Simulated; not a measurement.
# C2H11AsSi: geometry relaxation (part 3 of 4)

The same run, continued: C2H11AsSi; RKS PBE0-D4/def2-TZVP. The geometry is a transition state displaced along its imaginary mode. The reaction was set up to form Si1–As7 and C2–H6 and to break Si1–C2 and H6–As7 (atoms counted from 1 in the order of the input); sticks are drawn by distance alone.

Geometry of the input (Å):
```
Si -0.6297  -0.3343  -0.6659
C  0.7858  -1.4684  0.1795
H  -0.5875  -1.2029  -1.8462
H  -2.0186  -0.5215  -0.1323
C  -0.2088  1.3746  -1.3683
H  0.1065  -0.2302  0.9633
As -0.5771  1.0812  1.8267
H  0.2847  -2.4168  0.1060
H  1.2944  -1.4545  1.1651
H  1.5713  -1.3596  -0.5695
H  0.8602  1.5668  -1.2190
H  -0.7477  2.2268  -0.9347
H  -0.3879  1.3519  -2.4370
H  -0.6115  -0.0241  2.8573
H  0.8660  1.4109  2.0752
```

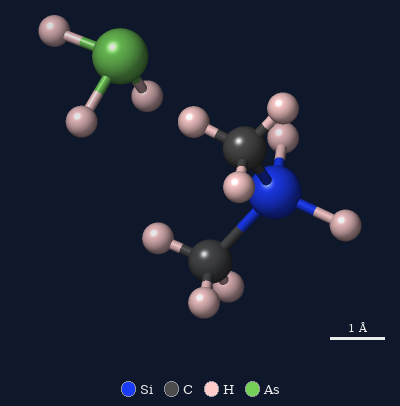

*The geometry at step 48 of the log (ball-and-stick view, seen at a tilt).*

Trajectory as extended XYZ, continued
```
15
Properties=species:S:1:pos:R:3:forces:R:3 step=14 energy=-70960.15069
Si   -0.5352   -0.7142   -1.2546    0.0133   0.0093   0.0138
C     0.7987   -1.6423   -0.3244    0.0101  -0.0084   0.0037
H    -0.7675   -1.3824   -2.5665   -0.0018  -0.0058  -0.0124
H    -1.8160   -0.7736   -0.4933   -0.0026  -0.0029   0.0041
C    -0.0649    1.0752   -1.5424    0.0178   0.0139  -0.0143
H    -0.2853    0.4902    1.7528    0.0026  -0.0102   0.0024
As   -0.6682    1.5993    2.7184   -0.0002   0.0114   0.0152
H     0.5005   -2.6777   -0.1433   -0.0029   0.0028  -0.0035
H     1.0086   -1.1794    0.6431   -0.0054   0.0024  -0.0053
H     1.7287   -1.6564   -0.8987   -0.0036   0.0034   0.0014
H     0.9371    1.1525   -1.9719   -0.0024  -0.0105  -0.0178
H    -0.0742    1.6438   -0.6102    0.0098  -0.0079   0.0216
H    -0.7629    1.5560   -2.2307   -0.0203   0.0043  -0.0087
H    -0.7886    0.6171    3.8740   -0.0040   0.0065   0.0073
H     0.7895    1.8919    3.0477   -0.0104  -0.0082  -0.0075
15
Properties=species:S:1:pos:R:3:forces:R:3 step=18 energy=-70960.15647
Si   -0.5192   -0.7118   -1.2632   -0.0110  -0.0043   0.0155
C     0.8180   -1.6436   -0.3419   -0.0019   0.0023  -0.0118
H    -0.7775   -1.3830   -2.5698    0.0009   0.0023   0.0021
H    -1.7884   -0.7617   -0.4809    0.0029   0.0032  -0.0001
C    -0.0421    1.0729   -1.5649    0.0320   0.0881  -0.0227
H    -0.3880    0.4349    1.8337   -0.0195   0.0131   0.0210
As   -0.7070    1.6121    2.7445    0.0361  -0.0407   0.0088
H     0.5183   -2.6790   -0.1645    0.0043  -0.0021  -0.0014
H     1.0251   -1.1826    0.6269    0.0005   0.0039   0.0041
H     1.7482   -1.6548   -0.9153    0.0053  -0.0027  -0.0012
H     0.8911    1.1337   -2.1380   -0.1111   0.0094   0.0659
H     0.1039    1.6074   -0.6187   -0.0121  -0.0523  -0.1173
H    -0.8235    1.5931   -2.1308    0.0983  -0.0435   0.0670
H    -0.8286    0.7034    3.9602   -0.0164   0.0106  -0.0170
H     0.7697    1.8590    3.0229   -0.0085   0.0127  -0.0129
15
Properties=species:S:1:pos:R:3:forces:R:3 step=22 energy=-70960.16063
Si   -0.5119   -0.6917   -1.2273    0.0229  -0.0008  -0.0347
C     0.8557   -1.6281   -0.3564   -0.0007   0.0022   0.0204
H    -0.8312   -1.3674   -2.5184   -0.0021   0.0029   0.0086
H    -1.7495   -0.7191   -0.3950    0.0097  -0.0032   0.0000
C    -0.0187    1.0837   -1.5595   -0.0251  -0.0610   0.0399
H    -0.6019    0.2589    1.9242   -0.0060   0.1884   0.1028
As   -0.7276    1.5896    2.6748    0.0463  -0.2350   0.0024
H     0.5660   -2.6651   -0.1710   -0.0018   0.0055   0.0004
H     1.0906   -1.1670    0.6068    0.0032  -0.0086  -0.0087
H     1.7692   -1.6362   -0.9570   -0.0186   0.0072  -0.0024
H     0.8743    1.1307   -2.1838    0.0628  -0.0105  -0.0442
H     0.1965    1.6082   -0.6274    0.0156   0.0383   0.0624
H    -0.8149    1.6250   -2.0702   -0.0636   0.0310  -0.0365
H    -0.8808    0.8706    4.0151    0.0242   0.0724  -0.1021
H     0.7844    1.7079    2.8453   -0.0669  -0.0289  -0.0083
15
Properties=species:S:1:pos:R:3:forces:R:3 step=26 energy=-70960.16699
Si   -0.4978   -0.6797   -1.2076   -0.0007   0.0012   0.0032
C     0.8746   -1.6230   -0.3529   -0.0020   0.0033  -0.0039
H    -0.8178   -1.3376   -2.5069    0.0013  -0.0003  -0.0030
H    -1.7323   -0.7280   -0.3725   -0.0012  -0.0009  -0.0021
C    -0.0175    1.1032   -1.5152    0.0064   0.0269  -0.0094
H    -0.7526    0.1354    2.0108    0.0071   0.0644   0.0115
As   -0.7287    1.5567    2.5612    0.0247  -0.1082   0.0846
H     0.5804   -2.6583   -0.1663    0.0027  -0.0025   0.0000
H     1.1265   -1.1658    0.6072   -0.0016   0.0016   0.0012
H     1.7776   -1.6347   -0.9684    0.0026  -0.0014   0.0018
H     0.8652    1.1604   -2.1590   -0.0295   0.0028   0.0239
H     0.2151    1.6183   -0.5784   -0.0086  -0.0141  -0.0301
H    -0.8290    1.6483   -2.0049    0.0302  -0.0150   0.0172
H    -0.8554    1.0492    3.9946   -0.0211   0.0453  -0.0591
H     0.7917    1.5559    2.6585   -0.0107  -0.0032  -0.0359
15
Properties=species:S:1:pos:R:3:forces:R:3 step=31 energy=-70960.17257
Si   -0.4841   -0.6746   -1.2350   -0.0022  -0.0046  -0.0023
C     0.8706   -1.5929   -0.3257    0.0173   0.0075   0.0091
H    -0.7275   -1.3262   -2.5551    0.0032   0.0056   0.0147
H    -1.7541   -0.7618   -0.4568    0.0107   0.0019  -0.0060
C    -0.0354    1.1230   -1.5032    0.0081  -0.0015   0.0044
H    -0.9539    0.0194    2.2323    0.0137   0.1069   0.0104
As   -0.6855    1.4984    2.5014    0.0362  -0.1363   0.0380
H     0.5987   -2.6398   -0.1706    0.0018   0.0100   0.0006
H     1.0578   -1.1445    0.6542   -0.0046  -0.0119  -0.0230
H     1.8058   -1.5684   -0.8923   -0.0228   0.0025   0.0127
H     0.8820    1.2099   -2.0912   -0.0055  -0.0008   0.0011
H     0.1244    1.6388   -0.5526   -0.0021  -0.0047  -0.0074
H    -0.8300    1.6486   -2.0372   -0.0027   0.0023  -0.0043
H    -0.6935    1.2783    4.0106    0.0156   0.0174  -0.0614
H     0.8248    1.2919    2.4212   -0.0669   0.0058   0.0134
15
Properties=species:S:1:pos:R:3:forces:R:3 step=35 energy=-70960.17512
Si   -0.4768   -0.6466   -1.2322    0.0081   0.0052  -0.0010
C     0.8708   -1.5303   -0.2793   -0.0127  -0.0003  -0.0031
H    -0.7099   -1.3498   -2.5263   -0.0014  -0.0001  -0.0010
H    -1.7516   -0.7038   -0.4604   -0.0018  -0.0003   0.0031
C    -0.0287    1.1399   -1.5665   -0.0063   0.0066  -0.0022
H    -1.1021   -0.0537    2.3762    0.0093   0.0156   0.0059
As   -0.6810    1.4025    2.5089    0.0108  -0.0144   0.0025
H     0.6022   -2.5740   -0.1007    0.0007  -0.0021   0.0005
H     1.0420   -1.0569    0.6904    0.0022   0.0027   0.0041
H     1.8122   -1.5148   -0.8338    0.0076  -0.0007  -0.0050
H     0.8970    1.2065   -2.1439   -0.0015  -0.0001   0.0026
H     0.1132    1.6941   -0.6350   -0.0003  -0.0054  -0.0059
H    -0.8170    1.6398   -2.1348    0.0074  -0.0060   0.0060
H    -0.5594    1.2933    4.0222   -0.0036  -0.0006  -0.0082
H     0.7893    1.0540    2.3151   -0.0185  -0.0001   0.0016
15
Properties=species:S:1:pos:R:3:forces:R:3 step=39 energy=-70960.17562
Si   -0.4711   -0.6357   -1.2257   -0.0172  -0.0059  -0.0026
C     0.8905   -1.5272   -0.3010    0.0322  -0.0031   0.0079
H    -0.7475   -1.3474   -2.5075    0.0020   0.0062   0.0118
H    -1.7258   -0.6724   -0.4182    0.0128   0.0012  -0.0082
C    -0.0134    1.1430   -1.5852    0.0123  -0.0207   0.0060
H    -1.1515   -0.0880    2.4823    0.0069   0.0220   0.0002
As   -0.7164    1.3701    2.5086   -0.0213  -0.0242   0.0288
H     0.6113   -2.5640   -0.0976    0.0037   0.0139  -0.0021
H     1.0999   -1.0414    0.6562   -0.0059  -0.0125  -0.0238
H     1.8156   -1.5358   -0.8847   -0.0280   0.0010   0.0182
H     0.9025    1.1971   -2.1786    0.0047  -0.0010  -0.0057
H     0.1490    1.7022   -0.6608    0.0015   0.0085   0.0121
H    -0.8072    1.6434   -2.1430   -0.0177   0.0144  -0.0121
H    -0.5823    1.3638    4.0259   -0.0045   0.0040  -0.0265
H     0.7465    0.9924    2.3291    0.0184  -0.0037  -0.0038
15
Properties=species:S:1:pos:R:3:forces:R:3 step=43 energy=-70960.17631
Si   -0.4697   -0.6231   -1.2128   -0.0015  -0.0013  -0.0027
C     0.9033   -1.5244   -0.3138    0.0040   0.0048   0.0030
H    -0.7859   -1.3410   -2.4815    0.0011   0.0034   0.0068
H    -1.7044   -0.6382   -0.3752    0.0070   0.0006  -0.0037
C     0.0023    1.1468   -1.5967    0.0057   0.0074   0.0010
H    -1.1605   -0.1419    2.5650    0.0136   0.0274  -0.0058
As   -0.7530    1.3227    2.4885   -0.0091  -0.0296   0.0356
H     0.6170   -2.5561   -0.0965    0.0014   0.0024  -0.0002
H     1.1402   -1.0345    0.6342   -0.0024  -0.0051  -0.0084
H     1.8139   -1.5475   -0.9183   -0.0081   0.0003   0.0044
H     0.9019    1.1842   -2.2170   -0.0116  -0.0006   0.0067
H     0.1989    1.7088   -0.6797   -0.0022  -0.0070  -0.0126
H    -0.8006    1.6563   -2.1348    0.0075  -0.0032   0.0046
H    -0.6226    1.4245    4.0032    0.0019   0.0042  -0.0325
H     0.7191    0.9637    2.3354   -0.0073  -0.0037   0.0037
15
Properties=species:S:1:pos:R:3:forces:R:3 step=48 energy=-70960.17711
Si   -0.4629   -0.6021   -1.1991    0.0016   0.0010  -0.0001
C     0.9207   -1.5161   -0.3301    0.0002  -0.0020  -0.0010
H    -0.8319   -1.3317   -2.4462   -0.0012  -0.0004  -0.0006
H    -1.6699   -0.5836   -0.3228   -0.0006  -0.0002   0.0013
C     0.0285    1.1530   -1.6222   -0.0005  -0.0010   0.0005
H    -1.1813   -0.2177    2.7281    0.0043   0.0083  -0.0019
As   -0.8285    1.2418    2.4856   -0.0026  -0.0041   0.0022
H     0.6230   -2.5392   -0.0895    0.0002  -0.0002   0.0002
H     1.1954   -1.0179    0.6029    0.0006   0.0012   0.0016
H     1.8115   -1.5640   -0.9614    0.0011  -0.0004  -0.0013
H     0.9033    1.1655   -2.2772    0.0011   0.0001  -0.0002
H     0.2718    1.7194   -0.7198    0.0003   0.0005   0.0015
H    -0.7843    1.6730   -2.1341   -0.0008   0.0007  -0.0007
H    -0.6434    1.5067    3.9732    0.0003  -0.0004   0.0000
H     0.6483    0.9130    2.3126   -0.0040  -0.0031  -0.0017
15
Properties=species:S:1:pos:R:3:forces:R:3 step=52 energy=-70960.17769
Si   -0.4503   -0.5934   -1.1740   -0.0067  -0.0150  -0.0001
C     0.9506   -1.5267   -0.3533    0.0191   0.0111   0.0006
H    -0.8729   -1.3169   -2.4089    0.0055   0.0096   0.0164
H    -1.6273   -0.5606   -0.2563    0.0155  -0.0003  -0.0081
C     0.0479    1.1564   -1.6114    0.0086   0.0080   0.0023
H    -1.2441   -0.2195    2.8062   -0.0151   0.0203  -0.0048
As   -0.9163    1.2322    2.4890    0.0485  -0.0309   0.0624
H     0.6456   -2.5445   -0.0984    0.0039   0.0069  -0.0011
H     1.2665   -1.0293    0.5681   -0.0089  -0.0142  -0.0250
H     1.8178   -1.5907   -1.0168   -0.0247   0.0024   0.0180
H     0.9026    1.1594   -2.2934   -0.0126   0.0006   0.0099
H     0.3261    1.7185   -0.7159   -0.0035  -0.0069  -0.0147
H    -0.7745    1.6865   -2.0976    0.0077  -0.0035   0.0053
H    -0.6140    1.5428    3.9528   -0.0031  -0.0143  -0.0687
H     0.5424    0.8858    2.2098   -0.0343   0.0262   0.0079
15
Properties=species:S:1:pos:R:3:forces:R:3 step=56 energy=-70960.17943
Si   -0.4360   -0.5888   -1.1398    0.0030  -0.0020   0.0018
C     0.9826   -1.5389   -0.3724   -0.0082   0.0030  -0.0033
H    -0.9111   -1.3023   -2.3599   -0.0002  -0.0007   0.0005
H    -1.5785   -0.5465   -0.1808    0.0008   0.0000   0.0014
C     0.0636    1.1572   -1.5900    0.0009   0.0048  -0.0014
H    -1.3372   -0.1914    2.8269    0.0025  -0.0106  -0.0153
As   -0.9890    1.2500    2.4925    0.0070   0.0035   0.0106
H     0.6778   -2.5554   -0.1138   -0.0002  -0.0030   0.0004
H     1.3312   -1.0501    0.5406    0.0036   0.0014   0.0034
H     1.8263   -1.6054   -1.0637    0.0036   0.0002  -0.0031
H     0.8917    1.1535   -2.3034   -0.0037   0.0000   0.0025
H     0.3813    1.7140   -0.7049    0.0003  -0.0019  -0.0036
H    -0.7708    1.6971   -2.0437    0.0037  -0.0019   0.0027
H    -0.5624    1.5337    3.9277    0.0176   0.0058  -0.0243
H     0.4306    0.8733    2.0847   -0.0309   0.0014   0.0278
15
Properties=species:S:1:pos:R:3:forces:R:3 step=60 energy=-70960.18013
Si   -0.4265   -0.5847   -1.1177    0.0015  -0.0044   0.0021
C     1.0041   -1.5455   -0.3867   -0.0014   0.0045  -0.0016
H    -0.9370   -1.2940   -2.3261    0.0010   0.0014   0.0027
H    -1.5454   -0.5355   -0.1312    0.0027  -0.0005  -0.0024
C     0.0743    1.1580   -1.5793    0.0018   0.0032  -0.0006
H    -1.3972   -0.1749    2.8415   -0.0021   0.0032  -0.0027
As   -1.0353    1.2603    2.4932   -0.0093  -0.0066  -0.0032
H     0.6992   -2.5606   -0.1222    0.0007   0.0006  -0.0002
H     1.3790   -1.0605    0.5183   -0.0012  -0.0016  -0.0038
H     1.8300   -1.6162   -1.0991   -0.0028   0.0002   0.0023
H     0.8788    1.1483   -2.3192   -0.0037   0.0002   0.0028
H     0.4263    1.7092   -0.7037   -0.0011  -0.0023  -0.0038
H    -0.7691    1.7070   -2.0044    0.0030  -0.0013   0.0019
H    -0.5370    1.5375    3.9051    0.0037   0.0052   0.0083
H     0.3561    0.8518    2.0314    0.0071  -0.0016  -0.0017
15
Properties=species:S:1:pos:R:3:forces:R:3 step=65 energy=-70960.18035
Si   -0.4184   -0.5891   -1.1118   -0.0030   0.0056  -0.0024
C     1.0252   -1.5534   -0.4137    0.0075  -0.0049   0.0011
H    -0.9510   -1.2900   -2.3152   -0.0011  -0.0010  -0.0018
H    -1.5191   -0.5472   -0.1053   -0.0015  -0.0005   0.0021
C     0.0756    1.1564   -1.5701    0.0003   0.0032  -0.0012
H    -1.4769   -0.1255    2.8742    0.0050   0.0201  -0.0056
As   -1.0381    1.2771    2.4799    0.0296  -0.0256   0.0092
H     0.7256   -2.5689   -0.1451   -0.0006  -0.0001  -0.0005
H     1.4198   -1.0707    0.4839   -0.0005   0.0005   0.0008
H     1.8359   -1.6230   -1.1434   -0.0003   0.0003   0.0004
H     0.8561    1.1507   -2.3353   -0.0030   0.0009   0.0040
H     0.4587    1.6953   -0.6999   -0.0028  -0.0009  -0.0037
H    -0.7776    1.7150   -1.9617    0.0042  -0.0036   0.0019
H    -0.5605    1.5883    3.8933   -0.0055  -0.0030  -0.0127
H     0.3449    0.7852    2.0701   -0.0284   0.0090   0.0084
15
Properties=species:S:1:pos:R:3:forces:R:3 step=69 energy=-70960.18092
Si   -0.4114   -0.5992   -1.1091    0.0044   0.0031   0.0002
C     1.0472   -1.5607   -0.4377   -0.0060  -0.0031  -0.0011
H    -0.9514   -1.2910   -2.3143   -0.0018  -0.0028  -0.0045
H    -1.5011   -0.5780   -0.0902   -0.0042  -0.0001   0.0039
C     0.0631    1.1550   -1.5535   -0.0060  -0.0078   0.0004
H    -1.5847   -0.0257    2.8719    0.0029   0.0255  -0.0052
As   -0.9958    1.3149    2.4580    0.0110  -0.0398  -0.0036
H     0.7581   -2.5827   -0.1822    0.0018   0.0008   0.0003
H     1.4451   -1.0882    0.4636    0.0028   0.0023   0.0043
H     1.8519   -1.6121   -1.1752    0.0038  -0.0007  -0.0029
H     0.8437    1.1645   -2.3180    0.0079  -0.0005  -0.0086
H     0.4380    1.6926   -0.6797    0.0043   0.0050   0.0105
H    -0.7965    1.7056   -1.9415   -0.0070   0.0045  -0.0029
H    -0.5539    1.6274    3.8817    0.0040  -0.0018  -0.0001
H     0.3477    0.6776    2.1262   -0.0178   0.0155   0.0093
15
Properties=species:S:1:pos:R:3:forces:R:3 step=73 energy=-70960.18127
Si   -0.4080   -0.6023   -1.1084    0.0001   0.0018  -0.0005
C     1.0580   -1.5590   -0.4464    0.0001  -0.0020  -0.0002
H    -0.9515   -1.2947   -2.3120   -0.0003  -0.0007  -0.0007
H    -1.4928   -0.5873   -0.0837   -0.0005  -0.0001   0.0006
C     0.0572    1.1545   -1.5525   -0.0017  -0.0025  -0.0003
H    -1.6474    0.0302    2.8699    0.0092   0.0154  -0.0067
As   -0.9697    1.3261    2.4507    0.0115  -0.0234   0.0044
H     0.7748   -2.5825   -0.1904    0.0005   0.0012   0.0001
H     1.4596   -1.0861    0.4532    0.0006   0.0011   0.0005
H     1.8588   -1.6063   -1.1887    0.0002  -0.0001  -0.0002
H     0.8354    1.1680   -2.3197    0.0011   0.0001  -0.0018
H     0.4326    1.6927   -0.6789    0.0010   0.0007   0.0020
H    -0.8063    1.7019   -1.9370   -0.0011   0.0011  -0.0001
H    -0.5441    1.6350    3.8801   -0.0029   0.0027   0.0004
H     0.3435    0.6098    2.1639   -0.0179   0.0046   0.0025
15
Properties=species:S:1:pos:R:3:forces:R:3 step=77 energy=-70960.18168
Si   -0.4046   -0.6045   -1.1099    0.0001   0.0010  -0.0006
C     1.0691   -1.5548   -0.4555    0.0005   0.0002  -0.0003
H    -0.9519   -1.2999   -2.3101   -0.0003  -0.0006   0.0002
H    -1.4839   -0.5939   -0.0792    0.0004   0.0000   0.0007
C     0.0513    1.1539   -1.5568   -0.0002  -0.0007  -0.0006
H    -1.7090    0.0910    2.8670    0.0060   0.0097  -0.0040
As   -0.9347    1.3303    2.4459   -0.0013  -0.0114  -0.0008
H     0.7911   -2.5782   -0.1934    0.0002   0.0003  -0.0001
H     1.4763   -1.0770    0.4391    0.0003   0.0002  -0.0002
H     1.8644   -1.6025   -1.2038    0.0000   0.0000   0.0001
H     0.8234    1.1705   -2.3302   -0.0001  -0.0001  -0.0002
H     0.4316    1.6925   -0.6854   -0.0003   0.0002   0.0004
H    -0.8170    1.6990   -1.9338   -0.0001   0.0001   0.0002
H    -0.5442    1.6484    3.8832    0.0030  -0.0024  -0.0017
H     0.3382    0.5253    2.2228   -0.0081   0.0035   0.0069
15
Properties=species:S:1:pos:R:3:forces:R:3 step=81 energy=-70960.18189
Si   -0.4029   -0.6051   -1.1109    0.0002   0.0002  -0.0002
C     1.0744   -1.5521   -0.4598    0.0001   0.0001  -0.0002
H    -0.9525   -1.3030   -2.3087   -0.0005  -0.0005   0.0002
H    -1.4791   -0.5955   -0.0770    0.0002   0.0002   0.0009
C     0.0486    1.1535   -1.5608   -0.0005  -0.0004   0.0001
H    -1.7372    0.1210    2.8647   -0.0019  -0.0016  -0.0004
As   -0.9175    1.3304    2.4453    0.0001   0.0049   0.0003
H     0.7984   -2.5751   -0.1938    0.0003   0.0002   0.0000
H     1.4845   -1.0714    0.4319    0.0005   0.0001   0.0001
H     1.8668   -1.6010   -1.2109    0.0004   0.0002  -0.0002
H     0.8179    1.1709   -2.3370    0.0003   0.0000  -0.0003
H     0.4311    1.6932   -0.6909   -0.0002   0.0003   0.0001
H    -0.8218    1.6971   -1.9349   -0.0003   0.0002  -0.0003
H    -0.5441    1.6526    3.8862    0.0002  -0.0004  -0.0012
H     0.3336    0.4847    2.2566    0.0012  -0.0035   0.0012
```

Cost: the PBE0-D4/def2-TZVP run behind this (15 atoms in its input) took 5.2 min of wall time on 8 threads of Arm Neoverse V2. Launch command: `dft run in.yaml --threads 8 --pin off --events-out ev --progress --plain --max-ram 19148MiB`. The host was shared, and the program was a development build.
